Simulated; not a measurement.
# C2H10N2Si: molecular dynamics, part 2 of 2

Aim: follow the molecule's vibrations and see whether its bonds hold. The start is relaxed first. Runs: 150 steps of 0.5 fs at constant energy, with velocities drawn for 500 K; 150 steps of 0.5 fs under a Langevin thermostat, set from 500 K to 10 K by a schedule. SMILES of the start: C[Si](C)(N)N.

RKS PBE/6-31G. The steps go on from the part before.

**7. Run 2**

150 steps of 0.5 fs under a Langevin thermostat, set from 500 K to 10 K by a schedule, starting from the last frame of an earlier run, with new velocities.

The input, input.yaml:

```yaml
crystal:
  periodic: [false, false, false]
  atoms:
    - { symbol: Si, position_ang: [-0.020699, -0.021464, -5.6e-05] }
    - { symbol: "N", position_ang: [0.022854, -0.265998, 1.760698] }
    - { symbol: H, position_ang: [-0.758107, -0.690734, 2.307287] }
    - { symbol: H, position_ang: [0.825835, -0.024351, 2.283861] }
    - { symbol: C, position_ang: [1.78308, 0.170823, -0.412829] }
    - { symbol: H, position_ang: [2.456756, -0.575892, 0.012751] }
    - { symbol: H, position_ang: [1.925853, 0.163047, -1.50653] }
    - { symbol: H, position_ang: [2.114628, 1.174601, -0.023597] }
    - { symbol: C, position_ang: [-0.790808, 1.485332, -0.786957] }
    - { symbol: H, position_ang: [-1.872352, 1.519689, -0.579702] }
    - { symbol: H, position_ang: [-0.284787, 2.399992, -0.437013] }
    - { symbol: H, position_ang: [-0.530496, 1.548671, -1.810186] }
    - { symbol: "N", position_ang: [-1.027439, -1.38793, -0.596455] }
    - { symbol: H, position_ang: [-0.679746, -2.335188, -0.454239] }
    - { symbol: H, position_ang: [-1.827931, -1.266936, -1.224686] }
basis:
  gaussian: { orbitals: "6-31G" }
hamiltonian:
  xc: pbe
md:
  timestep: 0.5
  n_steps: 150
  ensemble: nvt_langevin
  temperature: 500.0
  initial_velocities: maxwell_boltzmann
  seed: 313727
  friction: 0.05
  temperature_schedule:
    - { n_steps: 37, end_temperature: 500.0 }
    - { n_steps: 113, end_temperature: 10.0 }
```

Run with:

```
dft run input.yaml --threads 1 --pin off --max-ram 2048MiB --backend cpu --events-out ev --progress --plain --runs-dir out
```

What it wrote (excerpt; [...] marks lines left out):

```text
Warning: RAYON_NUM_THREADS=1 ignored (pool sized by the plan → 1); use --threads N
[...]
Functional definition: PBE
[...]
1046 factors; integrals over basis functions are off by at most 1.6e-4 eV
[...]
mean field -13082.80446376 eV, -480.7841961998 hartree, gradient 2.6e-5 eV, S^2 0.000000; 0 other end points of the search recorded, 0 dependent functions left out
[...]
reference -13082.80449531 eV, -480.7841973592 hartree; 25, 25 occupied and 44, 44 virtual orbitals, 1046 factors
md step     0: t =     0.00 fs  T =   466.7 K (target 500.0 K)  F+E_penalty+E_count = -13082.80446376 eV  E_kin = 0.904820 eV  (24 SCF iters)
[...]
md step    18: t =     9.00 fs  T =   332.4 K (target 500.0 K)  F+E_penalty+E_count = -13082.53621360 eV  E_kin = 0.644562 eV  (24 SCF iters)
[...]
md step    36: t =    18.00 fs  T =   377.0 K (target 500.0 K)  F+E_penalty+E_count = -13082.43359916 eV  E_kin = 0.730938 eV  (24 SCF iters)
[...]
md step    54: t =    27.00 fs  T =   417.6 K (target 428.5 K)  F+E_penalty+E_count = -13082.18819407 eV  E_kin = 0.809621 eV  (24 SCF iters)
[...]
md step    72: t =    36.00 fs  T =   563.4 K (target 350.4 K)  F+E_penalty+E_count = -13082.58907715 eV  E_kin = 1.092365 eV  (24 SCF iters)
md step    73: t =    36.50 fs  T =   556.2 K (target 346.1 K)  F+E_penalty+E_count = -13082.51449685 eV  E_kin = 1.078411 eV  (24 SCF iters)
```

**8. The log goes on: dynamics from the last frame of an earlier run**

The log, continued (excerpt; [...] marks lines left out):

```text
md step    74: t =    37.00 fs  T =   466.2 K (target 341.7 K)  F+E_penalty+E_count = -13082.42266635 eV  E_kin = 0.903941 eV  (24 SCF iters)
[...]
md step    93: t =    46.50 fs  T =   342.7 K (target 259.3 K)  F+E_penalty+E_count = -13082.66614725 eV  E_kin = 0.664465 eV  (24 SCF iters)
[...]
md step   112: t =    56.00 fs  T =   297.3 K (target 176.9 K)  F+E_penalty+E_count = -13082.58433501 eV  E_kin = 0.576503 eV  (24 SCF iters)
[...]
md step   131: t =    65.50 fs  T =   268.4 K (target 94.6 K)  F+E_penalty+E_count = -13082.77582085 eV  E_kin = 0.520349 eV  (24 SCF iters)
[...]
md step   149: t =    74.50 fs  T =   136.0 K (target 16.5 K)  F+E_penalty+E_count = -13082.83451138 eV  E_kin = 0.263667 eV  (24 SCF iters)
[...]
md step   150: t =    75.00 fs  T =   123.6 K (target 12.2 K)  F+E_penalty+E_count = -13082.81912492 eV  E_kin = 0.239658 eV  (26 SCF iters)
[...]
Atom 5 at     2.500174    -0.550935     0.419924 Å, force     0.077797     0.025305     0.515060 eV/Å
Atom 6 at     2.314994    -0.248461    -1.247450 Å, force    -0.149550    -0.250168    -0.995375 eV/Å
Atom 7 at     2.299366     1.164532    -0.198523 Å, force    -0.418929    -1.023470     0.195450 eV/Å
Atom 8 at    -0.656266     1.487480    -1.017093 Å, force     0.712127    -0.357306    -0.739652 eV/Å
Atom 9 at    -1.590310     1.331920    -1.587628 Å, force    -0.015828    -0.040893     0.354303 eV/Å
Atom 10 at    -0.781161     2.251262    -0.243017 Å, force    -0.061909     0.518185    -0.205469 eV/Å
Atom 11 at     0.137840     1.755527    -1.774447 Å, force    -0.545170     0.224392     0.636768 eV/Å
Atom 12 at    -0.911410    -1.407363    -0.689283 Å, force    -0.043940     2.102465    -1.176112 eV/Å
Atom 13 at    -0.843323    -2.298129    -0.327687 Å, force     0.268750    -2.571138     1.194360 eV/Å
Atom 14 at    -1.487372    -1.364693    -1.522543 Å, force     0.003001     0.248099    -0.116368 eV/Å
Dipole moment:     0.021347    -0.160459     0.001823 e Å
```

It took 17 min on 1 thread of Arm Neoverse N1, shared host; peak memory 0.13 GiB.

**9. What the atoms did**

One step in 6; energies are changes from step 0:

```
time (fs)  T (K)  potential energy change (meV/atom)
      0.0    467                                 0.0
      3.0    442                                 2.4
      6.0    340                                15.1
      9.0    332                                17.9
     12.0    328                                27.7
     15.0    410                                19.6
     18.0    377                                24.7
     21.0    551                                23.0
     24.0    445                                36.0
     27.0    418                                41.1
     30.0    366                                28.0
     33.0    281                                34.9
     36.0    563                                14.4
     39.0    530                                21.6
     42.0    304                                31.4
     45.0    455                                 2.3
     48.0    356                                 5.5
     51.0    272                                14.3
     54.0    323                                10.2
     57.0    218                                22.4
     60.0    309                                11.6
     63.0    279                                11.3
     66.0    254                                 2.8
     69.0    222                                -1.1
     72.0    155                                -0.2
     75.0    124                                -1.0
```

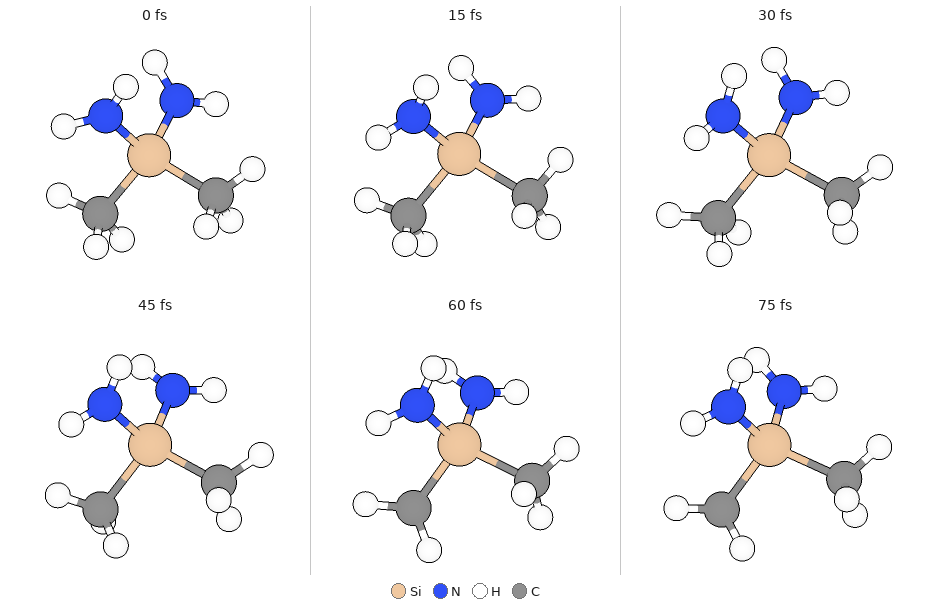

Six frames of the run, seen from a chosen angle. Sticks join atoms within a bonding distance in each frame.

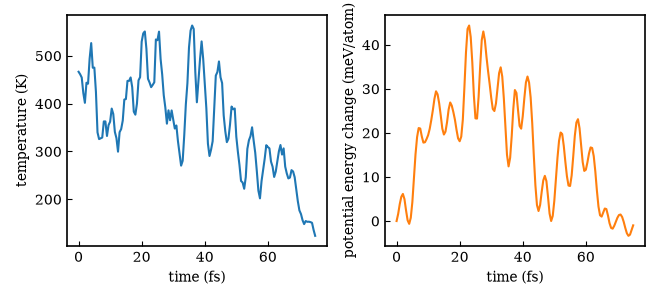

Traces against time; each panel has its own scale.

**10. Frames from the trajectory**

Positions (Å) and forces (eV/Å):

```xyz
15
time_fs=10.5 T=390 dE=0.3138
Si   -0.019   -0.018    0.037    0.894    0.731   -1.212
N     0.049   -0.291    1.741   -2.753   -1.221    1.543
H    -0.820   -0.677    2.232    1.487    0.660   -0.936
H     0.736    0.001    2.394    1.018    0.422    0.536
C     1.877    0.136   -0.441   -0.444   -0.126    0.980
H     2.258   -0.615    0.291    0.671    0.294   -0.470
H     2.082   -0.190   -1.477    0.119    0.228    0.172
H     2.294    1.170   -0.202   -0.425   -1.073   -0.385
C    -0.780    1.513   -0.774   -1.172    0.131   -0.207
H    -1.859    1.609   -0.680   -0.812   -0.389    0.351
H    -0.470    2.525   -0.561    0.979    0.438    0.590
H    -0.648    1.389   -1.841    0.393   -0.173   -0.896
N    -1.035   -1.337   -0.577   -0.975   -2.036   -1.944
H    -0.821   -2.377   -0.598    0.185    1.583    0.711
H    -1.703   -1.220   -1.391    0.834    0.529    1.164
15
time_fs=21.5 T=515 dE=0.4553
Si   -0.025   -0.023    0.051    0.245    0.966   -0.394
N     0.037   -0.257    1.833    0.981    0.131   -0.771
H    -0.764   -0.686    2.246   -0.726   -0.251    0.724
H     0.909   -0.282    2.390   -0.736    0.130   -0.519
C     1.915    0.117   -0.409   -0.254   -0.932    1.581
H     2.411   -0.570    0.393   -0.302    1.006   -1.380
H     2.080   -0.277   -1.413    0.184   -0.320   -0.267
H     2.366    1.136   -0.376   -0.400   -0.293    0.237
C    -0.822    1.546   -0.853    2.454   -1.107    1.420
H    -1.862    1.648   -0.816   -1.930    0.224    0.213
H    -0.275    2.372   -0.400   -0.176    0.681    0.072
H    -0.459    1.441   -1.857    0.172    0.024   -1.177
N    -1.098   -1.326   -0.584    0.932   -1.669   -0.095
H    -0.792   -2.345   -0.262   -1.287    2.402   -1.468
H    -1.565   -1.138   -1.534    0.842   -0.992    1.824
15
time_fs=32.0 T=296 dE=0.4501
Si   -0.005   -0.032    0.018   -0.367   -0.933    1.160
N    -0.033   -0.271    1.871    1.887    0.251   -0.477
H    -0.786   -0.606    2.461   -0.587    0.099   -0.386
H     0.873   -0.303    2.424   -1.170    0.251   -1.149
C     1.933    0.079   -0.393   -0.624    0.447    0.571
H     2.616   -0.470    0.287   -0.389    0.294    0.202
H     2.192   -0.285   -1.385   -0.224   -0.053   -0.630
H     2.114    1.180   -0.365    0.362   -0.398    0.050
C    -0.783    1.520   -0.883    1.081    0.471   -0.206
H    -1.833    1.668   -1.103   -0.875   -0.723    0.490
H    -0.501    2.382   -0.256    0.197    0.282   -0.092
H    -0.331    1.668   -1.896    0.378   -0.157    0.488
N    -1.079   -1.358   -0.554   -0.274   -2.802   -1.259
H    -1.051   -2.395   -0.180    0.172    2.658   -0.659
H    -1.389   -1.389   -1.586    0.434    0.314    1.898
15
time_fs=43.0 T=391 dE=0.3332
Si    0.023   -0.060    0.004   -0.748    0.606    1.018
N    -0.050   -0.234    1.802    1.221    0.355    0.035
H    -0.962   -0.268    2.264    0.404   -0.024    0.147
H     0.814   -0.096    2.403   -1.602   -0.201   -0.824
C     1.871    0.059   -0.374    1.565    1.327    0.052
H     2.550   -0.353    0.386   -0.170   -0.820    0.044
H     2.172   -0.299   -1.371   -0.096   -0.266    0.019
H     2.246    1.135   -0.343   -0.864   -0.514   -0.235
C    -0.727    1.535   -0.892    0.303   -1.416    0.364
H    -1.777    1.266   -1.112    0.232    0.212   -0.758
H    -0.768    2.446   -0.315    0.198    0.487    0.753
H    -0.007    1.710   -1.715   -0.745   -0.011   -0.405
N    -1.045   -1.394   -0.550    0.285   -1.503   -0.371
H    -0.884   -2.398   -0.116   -0.658    2.552   -1.516
H    -1.511   -1.282   -1.504    0.675   -0.783    1.677
15
time_fs=53.5 T=305 dE=0.2017
Si    0.019   -0.044    0.003    0.009   -0.289   -2.266
N    -0.100   -0.199    1.688    0.723    0.950    3.311
H    -1.036   -0.098    2.093    0.304   -0.312    0.287
H     0.688    0.114    2.330   -1.329   -0.570   -0.925
C     1.890    0.101   -0.339   -0.572    0.615   -0.632
H     2.419   -0.509    0.364    0.918   -0.096    0.972
H     2.060   -0.395   -1.294    0.238    0.133   -0.710
H     2.185    1.197   -0.402   -0.036   -1.221    0.257
C    -0.647    1.489   -0.895   -0.271   -0.229   -1.598
H    -1.639    1.288   -1.352    0.021    0.149    0.254
H    -0.745    2.317   -0.199    0.042    0.592    0.160
H     0.022    1.760   -1.777   -0.438   -0.105    1.026
N    -0.994   -1.404   -0.586    0.683   -1.595    0.453
H    -0.826   -2.415   -0.286   -0.276    1.881   -0.389
H    -1.680   -1.323   -1.328   -0.015    0.100   -0.201
15
time_fs=64.5 T=294 dE=0.0195
Si    0.013   -0.021   -0.038    0.685   -1.094   -0.273
N    -0.184   -0.126    1.692    0.152    0.338    0.559
H    -1.101   -0.227    2.105   -0.143   -0.123    0.246
H     0.588    0.006    2.338   -0.077    0.052    0.104
C     1.926    0.071   -0.298   -0.069    1.445    0.262
H     2.509   -0.459    0.450    0.204   -0.619    0.259
H     2.094   -0.335   -1.292    0.455   -0.167   -0.461
H     2.328    1.146   -0.258   -0.698   -1.030   -0.233
C    -0.637    1.449   -0.984    0.472    1.848   -0.206
H    -1.633    1.354   -1.446    0.152   -0.005   -0.163
H    -0.714    2.215   -0.186   -0.390    0.175    0.019
H     0.132    1.948   -1.667   -0.869   -0.982    0.263
N    -0.938   -1.406   -0.635    0.246    1.119   -0.368
H    -0.794   -2.355   -0.355   -0.029   -0.639    0.206
H    -1.595   -1.232   -1.386   -0.092   -0.319   -0.215
15
time_fs=75.0 T=124 dE=-0.0147
Si    0.026   -0.037   -0.071   -0.510   -0.028    0.830
N    -0.245   -0.077    1.734    0.220   -0.002   -1.413
H    -1.108   -0.330    2.202   -0.142    0.018   -0.179
H     0.549    0.032    2.336    0.497    0.123    0.565
C     1.951    0.080   -0.285    0.108    1.012    0.534
H     2.500   -0.551    0.420    0.078    0.025    0.515
H     2.315   -0.248   -1.247   -0.149   -0.250   -0.995
H     2.299    1.165   -0.199   -0.419   -1.024    0.196
C    -0.656    1.488   -1.017    0.712   -0.357   -0.740
H    -1.590    1.332   -1.588   -0.016   -0.041    0.354
H    -0.781    2.251   -0.243   -0.062    0.518   -0.205
H     0.138    1.756   -1.774   -0.545    0.224    0.637
N    -0.911   -1.407   -0.689   -0.044    2.103   -1.176
H    -0.843   -2.298   -0.328    0.269   -2.571    1.194
H    -1.487   -1.365   -1.522    0.003    0.248   -0.116
```

Reading of run 2. Under a schedule from 500 to 10 K over 75 fs, the atoms average 173 K over the last tenth of the run. Such a rate, of order 10^16 K/s, is far beyond any furnace or quench, and the atoms lag the set-point. The bonding pattern survives the run.

**11. Outcome**

This closing draws on all 2 parts.

| quantity | value |
| --- | --- |
| relaxation of the start | 8 moves, 0.592 eV lower |
| run 1: length | 150 steps of 0.5 fs |
| run 1: temperature, first and last step | 500 and 287 K |
| run 1: temperature, second half | mean 230 K, from 159 to 313 K |
| run 1: potential energy, second half | +30 meV/atom from this run's first step |
| run 1: largest change of the total energy | 0.35 meV/atom |
| run 1: bonds formed or broken | 0 |
| run 2: length | 150 steps of 0.5 fs |
| run 2: temperature, first and last step | 467 and 124 K |
| run 2: temperature, second half | mean 297 K, from 124 to 530 K |
| run 2: potential energy, second half | +11 meV/atom from this run's first step |
| run 2: bonds formed or broken | 0 |

Mean temperatures of the second halves: 230 K, 297 K. No bond formed or broke in any run. 75 fs on 15 atoms is far too short and small for converged averages. The nuclei move classically, without zero-point motion, which matters most for hydrogen. The basis is very small, so the numbers are rough.
